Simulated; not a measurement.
## Es⁺: atomic calculation

- system: the einsteinium ion Es⁺ in the configuration [Rn] 5f11 7s1 (5f5/2: 6, 5f7/2: 5). The nucleus has an rms radius of 4.7038 fm.
- method: Dirac Kohn-Sham, exchange-only LDA, spin-unpolarised, spherical densities, finite nucleus (the in-house radial solver)

## Key numbers

| quantity | value |
| --- | --- |
| outcome | converged |
| total energy | −33951.8777 hartree |
| kinetic energy | 43453.2899 hartree |
| electron–nucleus energy | −89395.6756 hartree |
| Hartree energy | 12513.1042 hartree |
| exchange–correlation energy | −522.596238 hartree |
| radius at density 0.001 e/bohr³ | 4.42 bohr |
| SCF iterations | 16 |
| hardware | 1 CPU thread, shared host |

## Remarks

The nucleus was changed on purpose (rms radius × 0.804), so it needn't be that of the element.

## Input
```
Z 99
configuration [Rn] 5f11 7s1 6d0 7p0
relativity Dirac
functional lda,
spin unpolarised
j_filling energy
nucleus finite rms 4.7038 fm
c 137.035999084
```

Energies in input and log are in hartree, lengths in bohr (the nuclear radius in fm).

## The program's output
```
1s1/2   1   2.0000       -5093.08421792
2s1/2   1   2.0000        -978.89949619
2p1/2   1   2.0000        -947.47192468
2p3/2   1   4.0000        -743.68470398
3s1/2   1   2.0000        -252.83115018
3p1/2   1   2.0000        -238.23141108
3p3/2   1   4.0000        -190.38364620
3d3/2   1   4.0000        -167.43244841
3d5/2   1   6.0000        -158.16395115
4s1/2   1   2.0000         -67.13172976
4p1/2   1   2.0000         -60.35978660
4p3/2   1   4.0000         -47.42234369
4d3/2   1   4.0000         -36.72394937
4d5/2   1   6.0000         -34.41482211
4f5/2   1   6.0000         -20.30306298
4f7/2   1   8.0000         -19.66578272
5s1/2   1   2.0000         -15.49142096
5p1/2   1   2.0000         -12.70467894
5p3/2   1   4.0000          -9.36441555
5d3/2   1   4.0000          -5.28957506
5d5/2   1   6.0000          -4.79517099
5f5/2   1   6.0000          -0.39504513
5f7/2   1   5.0000          -0.32983830
6s1/2   1   2.0000          -2.32209389
6p1/2   1   2.0000          -1.50063762
6p3/2   1   4.0000          -0.99471139
7s1/2   1   1.0000          -0.32420434
6d3/2   1   0.0000          -0.21880625
6d5/2   1   0.0000          -0.19801964
7p1/2   1   0.0000          -0.19871511
7p3/2   1   0.0000          -0.16033468
Etot -33951.87770739812
Ekin 43453.28990500538
Encl -89395.67558460512
Eh 12513.104210447545
Exc -522.5962382459234
err 9.84776603993747e-09
it 16
```

## Orbitals

| orbital | occupation | energy (eV) | ⟨r⟩ (bohr) | outer maximum (bohr) |
| --- | --- | --- | --- | --- |
| 1s | 2 | −138589.9 | 0.01220 | 0.00706 |
| 2s | 2 | −26637.2 | 0.05032 | 0.0433 |
| 2p1/2 | 2 | −25782.0 | 0.04026 | 0.0301 |
| 2p3/2 | 4 | −20236.7 | 0.05149 | 0.0400 |
| 3s | 2 | −6879.9 | 0.1315 | 0.123 |
| 3p1/2 | 2 | −6482.6 | 0.1229 | 0.113 |
| 3p3/2 | 4 | −5180.6 | 0.1430 | 0.132 |
| 3d3/2 | 4 | −4556.1 | 0.1227 | 0.101 |
| 3d5/2 | 6 | −4303.9 | 0.1285 | 0.106 |
| 4s | 2 | −1826.7 | 0.2840 | 0.272 |
| 4p1/2 | 2 | −1642.5 | 0.2809 | 0.267 |
| 4p3/2 | 4 | −1290.4 | 0.3196 | 0.304 |
| 4d3/2 | 4 | −999.310 | 0.3134 | 0.291 |
| 4d5/2 | 6 | −936.475 | 0.3245 | 0.301 |
| 4f5/2 | 6 | −552.474 | 0.3077 | 0.251 |
| 4f7/2 | 8 | −535.133 | 0.3130 | 0.256 |
| 5s | 2 | −421.543 | 0.5782 | 0.554 |
| 5p1/2 | 2 | −345.712 | 0.5959 | 0.565 |
| 5p3/2 | 4 | −254.819 | 0.6776 | 0.640 |
| 5d3/2 | 4 | −143.937 | 0.7429 | 0.678 |
| 5d5/2 | 6 | −130.483 | 0.7711 | 0.702 |
| 6s | 2 | −63.187 | 1.281 | 1.17 |
| 6p1/2 | 2 | −40.834 | 1.432 | 1.26 |
| 6p3/2 | 4 | −27.067 | 1.720 | 1.49 |
| 5f5/2 | 6 | −10.750 | 1.143 | 0.842 |
| 5f7/2 | 5 | −8.975 | 1.193 | 0.860 |
| 7s | 1 | −8.822 | 3.572 | 3.09 |
| 6d3/2 | 0 | −5.954 | 2.994 | 2.20 |
| 7p1/2 | 0 | −5.407 | 4.505 | 3.85 |
| 6d5/2 | 0 | −5.388 | 3.225 | 2.37 |
| 7p3/2 | 0 | −4.363 | 5.286 | 4.58 |

## Slater integrals of the outer shells (hartree)

```csv
integral,value
"F0(7s1/2,7s1/2)",0.2525
"F0(7s1/2,5f7/2)",0.3193
"G3(7s1/2,5f7/2)",0.0194
"F0(7s1/2,5f5/2)",0.3205
"G3(7s1/2,5f5/2)",0.0175
"F0(7s1/2,6p3/2)",0.3084
"G1(7s1/2,6p3/2)",0.0406
"F0(7s1/2,6d3/2)",0.2714
"G2(7s1/2,6d3/2)",0.1134
"F0(5f7/2,5f7/2)",0.7742
"F2(5f7/2,5f7/2)",0.3747
"F4(5f7/2,5f7/2)",0.2422
"F6(5f7/2,5f7/2)",0.1770
"F0(5f7/2,5f5/2)",0.7894
```

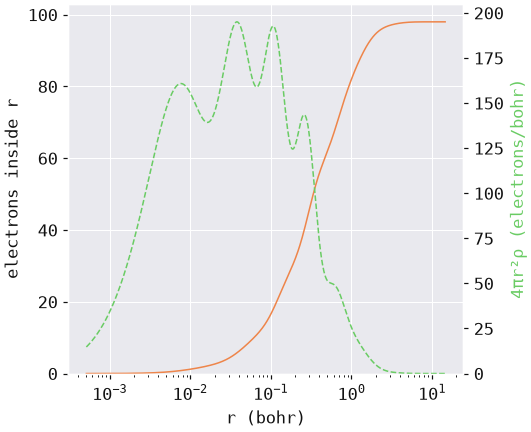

**Figure 1.** The number of electrons inside radius r (solid) and the radial density 4πr²ρ (dashed). The count levels off at 98 electrons. Half of them lie within 0.326 bohr, 90 % within 1.31 bohr and 99 % within 2.99 bohr. The radial density has minima at 0.0162, 0.0664 and 0.186 bohr, where the count stands at 2.1, 10.8 and 30.3; these part the shells that the density resolves.

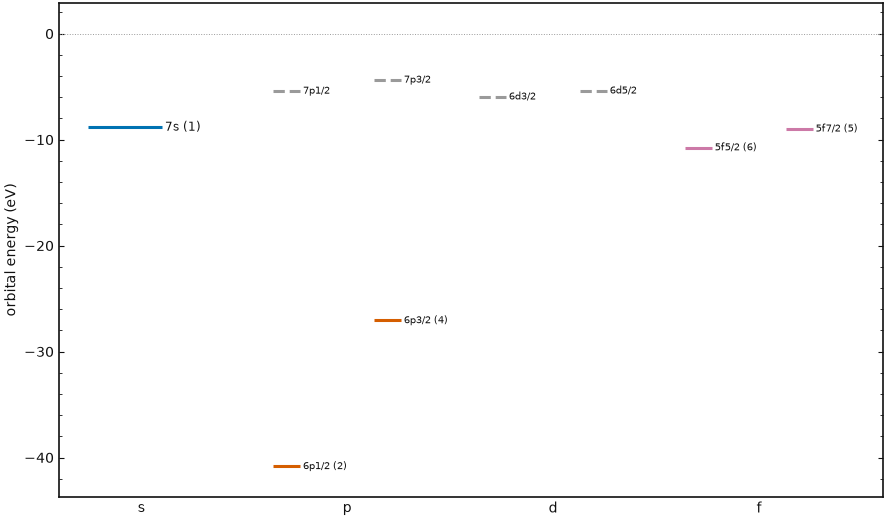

**Figure 2.** The outer levels are drawn by angular momentum (occupations in brackets, the lower j at the left of each column, empty levels dashed). The highest occupied level is 7s at −8.82 eV. From the top down the occupied levels run 7s (−8.82 eV), 5f7/2 (−8.98 eV), 5f5/2 (−10.7 eV), 6p3/2 (−27.1 eV), 6p1/2 (−40.8 eV). The lowest empty level drawn is 6d3/2 at −5.95 eV. Spin-orbit splittings: 7p 1.04 eV, 6d 0.566 eV, 5f 1.77 eV, 6p 13.8 eV.

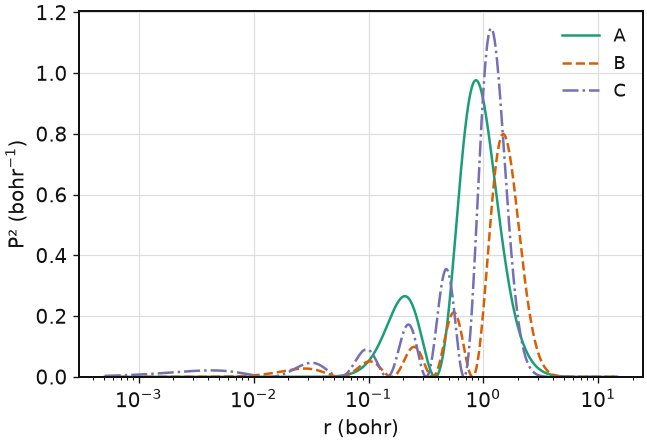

**Figure 3.** The radial probability densities P² (large components) of 6s, 5f7/2 and 6p3/2. A is 5f7/2; B is 6p3/2; C is 6s. 5f7/2: outer maximum at 0.860 bohr, ⟨r⟩ = 1.19 bohr, 1 node, eigenvalue −8.98 eV; 6s: outer maximum at 1.17 bohr, ⟨r⟩ = 1.28 bohr, 5 nodes, eigenvalue −63.2 eV; 6p3/2: outer maximum at 1.49 bohr, ⟨r⟩ = 1.72 bohr, 4 nodes, eigenvalue −27.1 eV.

Time and hardware: the run behind this took 0.22 s (wall time) on one thread (processor not recorded).
